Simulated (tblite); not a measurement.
# Run report: C$_{3}$H$_{6}$F$_{3}$GeP, saddle-point search

System: C$_{3}$H$_{6}$F$_{3}$GeP, SMILES C=C[P]([GeH3])C(F)(F)F.
Method: GFN2-xTB saddle search (eigenvector following) and harmonic vibrations, gas phase (tblite 0.8.0).

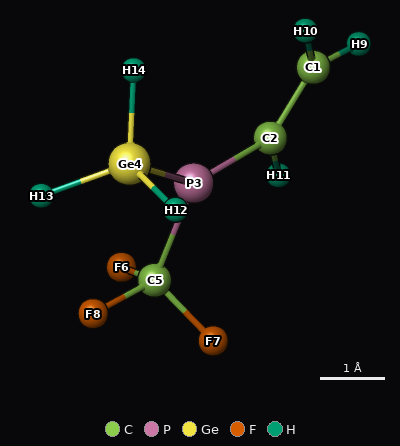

The structure as given in the input (ball-and-stick view, seen at a tilt; atoms are numbered from 1 in the order of the input). Sticks mark near contacts. Bond lengths as drawn: C–C 1.33 Å, C–F 1.34 Å, C–H 1.08 Å, C–P 1.78 to 1.84 Å, Ge–H 1.49 to 1.51 Å and Ge–P 2.25 Å.

### Input file
```
{"job": {"xc": "GFN2-xTB", "basis": "xTB", "kind": "saddle"}, "charge": 0, "multiplicity": 1}
C      2.355521    -1.049919    -0.596944
C      1.621626     0.043985    -0.433123
P     -0.096325     0.075126     0.025263
Ge    -1.839618    -1.266821     0.517071
C     -0.606914     1.839635     0.103624
F      0.121375     2.571280     0.959022
F     -0.550691     2.489867    -1.069799
F     -1.884002     1.903027     0.517099
H      3.393618    -0.985269    -0.872167
H      1.954208    -2.041481    -0.470217
H      2.020643     1.042272    -0.563804
H     -2.658495    -1.572490    -0.709993
H     -2.639914    -0.542100     1.546992
H     -1.191032    -2.507111     1.046974
```

The first line tells a small driver script what to run in tblite; the rest is the geometry in Å.

Run on 1 CPU thread, shared host.

Launched with:
```bash
OMP_NUM_THREADS=1 python <driver script> task.json out
```

### The program's output
```
step      E/eV     max force
  0    -763.31711   0.1920
  1    -763.32231   0.3204
  2    -763.32235   0.2923
  3    -763.33350   0.4658
  4    -763.35731   0.6886
  5    -763.39119   0.8741
  6    -763.43615   1.0263
  7    -763.47771   1.0993
  8    -763.53029   1.1271
  9    -763.58486   1.0868
 10    -763.65637   0.9184
 11    -763.76749   0.6999
 12    -763.89638   0.3948
 13    -764.00301   0.3501
 14    -764.08100   0.3695
 15    -764.13283   0.3851
 16    -764.20832   0.2776
 17    -764.27045   0.2519
 18    -764.32091   0.2356
 19    -764.36455   0.2446
 20    -764.40257   0.2238
 21    -764.43937   0.2193
 22    -764.46989   0.2847
 23    -764.49190   0.1592
 24    -764.50870   0.1513
 25    -764.52123   0.1287
 26    -764.53500   0.1686
 27    -764.54244   0.3310
 28    -764.54024   0.1046
 29    -764.54540   0.1223
 30    -764.54908   0.1452
 31    -764.55225   0.0784
 32    -764.55393   0.0782
 33    -764.55416   0.1077
 34    -764.55413   0.0830
 35    -764.55322   0.0810
 36    -764.55433   0.0892
 37    -764.55403   0.0993
 38    -764.55372   0.0281
 39    -764.55418   0.1574
 40    -764.55369   0.0588
 41    -764.55397   0.0105
 42    -764.55421   0.0091
 43    -764.55449   0.0162
 44    -764.55467   0.0210
 45    -764.55480   0.0210
 46    -764.55484   0.0140
 47    -764.55482   0.0290
 48    -764.55475   0.0354
 49    -764.55450   0.0081
 50    -764.55465   0.0829
 51    -764.55478   0.0054
 52    -764.55500   0.0055
 53    -764.55537   0.0114
 54    -764.55576   0.0153
 55    -764.55620   0.0117
 56    -764.55667   0.0172
 57    -764.55722   0.0196
 58    -764.55739   0.0238
 59    -764.55776   0.0272
 60    -764.55836   0.0266
 61    -764.55911   0.0200
 62    -764.55970   0.0556
 63    -764.55959   0.0093
 64    -764.55998   0.0205
 65    -764.56037   0.0340
 66    -764.56086   0.0150
 67    -764.56103   0.0241
 68    -764.56109   0.0024
lowest wavenumbers (cm-1): -42.9 40.7 89.0 101.2 121.6 153.2
```

### Trajectory as extended XYZ (Å, eV, eV/Å), 12 frames, from step=0 to step=68
```
14
Properties=species:S:1:pos:R:3:forces:R:3 step=0 energy=-763.31711
C     2.3555   -1.0499   -0.5969    0.0090  -0.0350  -0.0270
C     1.6216    0.0440   -0.4331   -0.0060  -0.0120  -0.0760
P    -0.0963    0.0751    0.0253    0.0740  -0.0080   0.1770
Ge   -1.8396   -1.2668    0.5171   -0.0020   0.0060  -0.0470
C    -0.6069    1.8396    0.1036   -0.0310   0.0040  -0.0540
F     0.1214    2.5713    0.9590   -0.0020   0.0100  -0.0040
F    -0.5507    2.4899   -1.0698    0.0130   0.0080  -0.0080
F    -1.8840    1.9030    0.5171   -0.0350  -0.0070   0.0110
H     3.3936   -0.9853   -0.8722   -0.0010   0.0360   0.0170
H     1.9542   -2.0415   -0.4702   -0.0350   0.0200   0.0080
H     2.0206    1.0423   -0.5638    0.0190  -0.0200   0.0050
H    -2.6585   -1.5725   -0.7100    0.0000   0.0020   0.0050
H    -2.6399   -0.5421    1.5470    0.0100  -0.0020   0.0090
H    -1.1910   -2.5071    1.0470   -0.0120  -0.0020  -0.0180
14
Properties=species:S:1:pos:R:3:forces:R:3 step=6 energy=-763.43615
C     2.3180   -1.0691   -0.6308   -0.0400   0.0110  -0.0610
C     1.6186    0.0455   -0.4512   -0.1000   0.0150  -0.1710
P    -0.0480    0.1090    0.1797    0.3170   0.0650   0.9740
Ge   -1.8117   -1.2677    0.4881    0.0050   0.0320  -0.2150
C    -0.6223    1.8635    0.0902    0.0000  -0.0120  -0.0070
F     0.0889    2.6131    0.9503   -0.0520   0.0890  -0.0760
F    -0.5646    2.5062   -1.0841    0.0110  -0.1370  -0.0500
F    -1.9038    1.9095    0.4967    0.0140   0.0040  -0.0450
H     3.3693   -1.0327   -0.8595   -0.0310   0.0040  -0.0330
H     1.8691   -2.0460   -0.5565    0.0010   0.0150  -0.0040
H     2.0725    1.0292   -0.4926   -0.0260  -0.0350  -0.0840
H    -2.6175   -1.6378   -0.7213   -0.1210  -0.0670  -0.0840
H    -2.6283   -0.5486    1.5152    0.0600  -0.0340  -0.0840
H    -1.1403   -2.4741    1.0757   -0.0390   0.0510  -0.0610
14
Properties=species:S:1:pos:R:3:forces:R:3 step=12 energy=-763.89638
C     2.3116   -1.0387   -0.6294   -0.0360  -0.0070  -0.0350
C     1.5730    0.0525   -0.4556   -0.0610   0.0700   0.1400
P     0.0499    0.1160    0.5113    0.1850   0.0860   0.3380
Ge   -1.8072   -1.2362    0.3813    0.1220   0.0920  -0.0290
C    -0.5930    1.8347    0.1194    0.0760   0.0130   0.0780
F     0.0874    2.6766    0.9246   -0.1010   0.1160  -0.1350
F    -0.4944    2.3493   -1.1171    0.0540  -0.3350   0.1010
F    -1.8872    1.9217    0.4692    0.0190  -0.0140  -0.0460
H     3.3575   -0.9681   -0.8946   -0.1890  -0.0160  -0.1990
H     1.9148   -2.0363   -0.5132    0.0010   0.0790   0.0870
H     2.0222    1.0378   -0.5619   -0.0820  -0.0700  -0.0780
H    -2.7865   -1.6576   -0.6909    0.1250   0.1000  -0.1050
H    -2.5633   -0.5739    1.4969   -0.0240  -0.0890  -0.0720
H    -1.1848   -2.4778    0.9601   -0.0890  -0.0260  -0.0450
14
Properties=species:S:1:pos:R:3:forces:R:3 step=18 energy=-764.32091
C     2.0936   -1.0513   -0.6891   -0.0480   0.1730   0.0260
C     1.5347    0.0875   -0.2935    0.1210  -0.1760  -0.0130
P     0.1568    0.2372    0.8662    0.0490   0.0560   0.0350
Ge   -1.6027   -1.1974    0.4394   -0.0310   0.0400   0.0220
C    -0.5652    1.8362    0.1927    0.0230   0.0710   0.0050
F    -0.0607    2.8735    0.8897   -0.0830  -0.0640  -0.1470
F    -0.3173    2.0972   -1.1025   -0.0350  -0.1330   0.1630
F    -1.9000    1.8818    0.3441    0.0550  -0.0480  -0.0050
H     3.0335   -1.0564   -1.2253   -0.1910  -0.0010  -0.0220
H     1.6417   -2.0132   -0.5025   -0.0040   0.0240   0.0570
H     2.0285    1.0360   -0.4845   -0.0340  -0.0330  -0.0300
H    -2.2768   -1.5787   -0.8579    0.1720   0.1610   0.0010
H    -2.6588   -0.6760    1.3705    0.0310  -0.0490  -0.0650
H    -1.1072   -2.4765    1.0529   -0.0260  -0.0210  -0.0280
14
Properties=species:S:1:pos:R:3:forces:R:3 step=24 energy=-764.50870
C     1.9386   -1.0550   -0.6591    0.0070  -0.0280  -0.0180
C     1.5385    0.1046   -0.1641    0.0290   0.0250   0.0130
P     0.2370    0.3322    1.0790    0.0220   0.0520  -0.0310
Ge   -1.4508   -1.1286    0.4779   -0.0050  -0.0870  -0.0920
C    -0.5806    1.7824    0.2123    0.0330   0.0640  -0.0310
F    -0.0635    2.9518    0.6265   -0.0660  -0.1060  -0.0820
F    -0.4631    1.7687   -1.1279   -0.0220  -0.0460   0.1180
F    -1.9000    1.8242    0.4682    0.0220   0.0030   0.0400
H     2.7830   -1.1153   -1.3299   -0.0770  -0.0140   0.0310
H     1.4391   -1.9837   -0.4234    0.0130   0.0250   0.0090
H     2.0692    1.0221   -0.4011   -0.0170  -0.0220   0.0020
H    -1.8685   -1.2120   -0.9685    0.0860   0.0600   0.1090
H    -2.6452   -0.7792    1.3059   -0.0100   0.0040  -0.0170
H    -1.0337   -2.5122    0.9042   -0.0170   0.0710  -0.0510
14
Properties=species:S:1:pos:R:3:forces:R:3 step=30 energy=-764.54908
C     1.9141   -1.0558   -0.6167    0.0000  -0.0080   0.0010
C     1.5422    0.1166   -0.1299    0.0020   0.0060   0.0000
P     0.2626    0.3562    1.1358   -0.0020   0.0070  -0.0060
Ge   -1.4039   -1.0983    0.4507   -0.0040  -0.0090  -0.0120
C    -0.6024    1.7482    0.2330   -0.0370   0.0680  -0.0390
F     0.0002    2.9323    0.4203   -0.0700  -0.1130  -0.0440
F    -0.6776    1.5660   -1.1017   -0.0180   0.0340   0.1400
F    -1.8724    1.8760    0.6635    0.1260   0.0140  -0.0410
H     2.7283   -1.1413   -1.3181   -0.0060  -0.0020   0.0050
H     1.4182   -1.9742   -0.3385    0.0080   0.0100   0.0000
H     2.0661    1.0277   -0.4005   -0.0080  -0.0070   0.0010
H    -1.7307   -1.0326   -1.0096    0.0120  -0.0030   0.0060
H    -2.6354   -0.8093    1.2471   -0.0030   0.0010  -0.0100
H    -1.0093   -2.5115    0.7644    0.0000   0.0030  -0.0010
14
Properties=species:S:1:pos:R:3:forces:R:3 step=37 energy=-764.55403
C     2.0459   -1.1011   -0.4909   -0.0500   0.0340   0.0380
C     1.4752    0.0692   -0.2414    0.0510  -0.0320  -0.0340
P     0.2580    0.3160    1.0824    0.0050   0.0040  -0.0080
Ge   -1.4563   -1.0710    0.3715    0.0010  -0.0050  -0.0040
C    -0.6014    1.7698    0.2820    0.0000   0.0110  -0.0030
F     0.0693    2.9176    0.4452   -0.0100  -0.0200  -0.0040
F    -0.7933    1.6325   -1.0442   -0.0030   0.0040   0.0200
F    -1.8216    1.9428    0.8183    0.0130   0.0040  -0.0050
H     2.8142   -1.2051   -1.2395   -0.0080  -0.0050   0.0060
H     1.7615   -2.0007    0.0387    0.0210   0.0880  -0.0410
H     1.7882    0.9728   -0.7579   -0.0230  -0.0850   0.0370
H    -1.8746   -0.8807   -1.0532    0.0050  -0.0040   0.0020
H    -2.6413   -0.8636    1.2609   -0.0010   0.0010  -0.0060
H    -1.0236   -2.4985    0.5281   -0.0030   0.0050   0.0020
14
Properties=species:S:1:pos:R:3:forces:R:3 step=43 energy=-764.55449
C     2.0707   -1.1042   -0.4662   -0.0070   0.0050   0.0060
C     1.4611    0.0535   -0.2612    0.0070  -0.0050  -0.0060
P     0.2572    0.3085    1.0731    0.0000   0.0000  -0.0010
Ge   -1.4672   -1.0644    0.3589    0.0000  -0.0010  -0.0010
C    -0.5982    1.7733    0.2890   -0.0010   0.0010   0.0010
F     0.0777    2.9162    0.4609    0.0010  -0.0020  -0.0010
F    -0.7964    1.6505   -1.0373   -0.0020   0.0000   0.0040
F    -1.8154    1.9461    0.8318    0.0030   0.0010   0.0020
H     2.8257   -1.2187   -1.2263   -0.0010   0.0000   0.0000
H     1.8328   -1.9829    0.1141    0.0040   0.0140  -0.0070
H     1.7267    0.9384   -0.8287   -0.0040  -0.0130   0.0060
H    -1.9109   -0.8426   -1.0533    0.0030  -0.0030  -0.0010
H    -2.6390   -0.8815    1.2712   -0.0010   0.0020  -0.0040
H    -1.0247   -2.4924    0.4741   -0.0020   0.0000   0.0030
14
Properties=species:S:1:pos:R:3:forces:R:3 step=49 energy=-764.55450
C     2.1261   -1.1014   -0.4249   -0.0050   0.0050   0.0020
C     1.4343    0.0213   -0.3004    0.0040  -0.0040  -0.0020
P     0.2545    0.2857    1.0534    0.0010  -0.0010   0.0000
Ge   -1.4944   -1.0531    0.3334   -0.0030  -0.0030  -0.0030
C    -0.5907    1.7754    0.3065    0.0020   0.0000   0.0010
F     0.1026    2.9061    0.4886    0.0010   0.0000   0.0000
F    -0.8116    1.6804   -1.0185   -0.0020  -0.0010  -0.0010
F    -1.7969    1.9536    0.8718   -0.0020   0.0020   0.0030
H     2.8581   -1.2320   -1.2046   -0.0010   0.0010  -0.0010
H     1.9812   -1.9347    0.2452    0.0000   0.0040  -0.0030
H     1.6047    0.8640   -0.9600   -0.0010  -0.0040   0.0020
H    -1.9687   -0.7903   -1.0625    0.0050  -0.0040   0.0050
H    -2.6479   -0.8906    1.2735    0.0020   0.0010  -0.0070
H    -1.0514   -2.4844    0.3984   -0.0030   0.0050   0.0030
14
Properties=species:S:1:pos:R:3:forces:R:3 step=55 energy=-764.55620
C     2.1381   -1.0884   -0.4319   -0.0050   0.0030   0.0030
C     1.4195    0.0180   -0.3121    0.0050  -0.0020  -0.0040
P     0.2525    0.2674    1.0559    0.0000   0.0010  -0.0010
Ge   -1.4978   -1.0596    0.3173   -0.0070  -0.0040  -0.0020
C    -0.5881    1.7719    0.3348   -0.0040   0.0040  -0.0010
F     0.1414    2.8856    0.4789   -0.0050  -0.0070  -0.0030
F    -0.8660    1.6733   -0.9802    0.0000   0.0020   0.0100
F    -1.7644    1.9849    0.9475    0.0110   0.0000  -0.0040
H     2.8582   -1.2128   -1.2236   -0.0010   0.0000   0.0010
H     2.0284   -1.9135    0.2548    0.0010   0.0080  -0.0070
H     1.5543    0.8533   -0.9893   -0.0010  -0.0080   0.0060
H    -1.8841   -0.8645   -1.1167    0.0040  -0.0040   0.0080
H    -2.6972   -0.8211    1.1809    0.0070   0.0000  -0.0090
H    -1.0947   -2.4945    0.4836   -0.0040   0.0080   0.0010
14
Properties=species:S:1:pos:R:3:forces:R:3 step=61 energy=-764.55911
C     2.1460   -1.0670   -0.4539   -0.0110   0.0080   0.0070
C     1.4074    0.0244   -0.3175    0.0110  -0.0070  -0.0080
P     0.2513    0.2420    1.0657    0.0020   0.0010  -0.0020
Ge   -1.4965   -1.0729    0.2968   -0.0120  -0.0070  -0.0040
C    -0.5884    1.7607    0.3754   -0.0030   0.0070  -0.0020
F     0.1924    2.8472    0.4335   -0.0090  -0.0110  -0.0020
F    -0.9696    1.6413   -0.9136    0.0010   0.0020   0.0140
F    -1.7045    2.0344    1.0680    0.0110   0.0000  -0.0060
H     2.8569   -1.1726   -1.2567   -0.0010   0.0000   0.0020
H     2.0632   -1.8978    0.2299    0.0010   0.0160  -0.0120
H     1.5154    0.8661   -0.9922   -0.0010  -0.0160   0.0110
H    -1.7313   -1.0015   -1.1815    0.0040  -0.0040   0.0170
H    -2.7591   -0.7034    1.0123    0.0130  -0.0030  -0.0120
H    -1.1833   -2.5008    0.6336   -0.0060   0.0140  -0.0020
14
Properties=species:S:1:pos:R:3:forces:R:3 step=68 energy=-764.56109
C     2.1554   -1.0456   -0.4807    0.0000   0.0000   0.0000
C     1.4025    0.0323   -0.3210    0.0000   0.0000   0.0000
P     0.2571    0.2171    1.0759    0.0000   0.0000   0.0000
Ge   -1.4947   -1.0831    0.2834   -0.0010  -0.0010   0.0000
C    -0.5908    1.7436    0.4134    0.0010  -0.0010   0.0000
F     0.2189    2.8091    0.3892    0.0010   0.0010   0.0000
F    -1.0652    1.6037   -0.8438    0.0000   0.0000  -0.0010
F    -1.6477    2.0632    1.1732   -0.0010   0.0000   0.0010
H     2.8587   -1.1296   -1.2926    0.0000   0.0000   0.0000
H     2.0926   -1.8864    0.1920    0.0000   0.0000   0.0000
H     1.4915    0.8839   -0.9852    0.0000   0.0010   0.0000
H    -1.5802   -1.1409   -1.2108    0.0000   0.0000   0.0020
H    -2.7948   -0.5815    0.8286    0.0020  -0.0010  -0.0010
H    -1.3033   -2.4856    0.7785   -0.0010   0.0020  -0.0010
```

### Summary

```tsv
quantity	value
outcome	converged
total energy	−764.5611 eV
point group	C1
wall time	8.7 s
peak memory	0.2 GiB
```

Hardware used: one thread of Arm Neoverse V2. The machine was shared with other jobs.
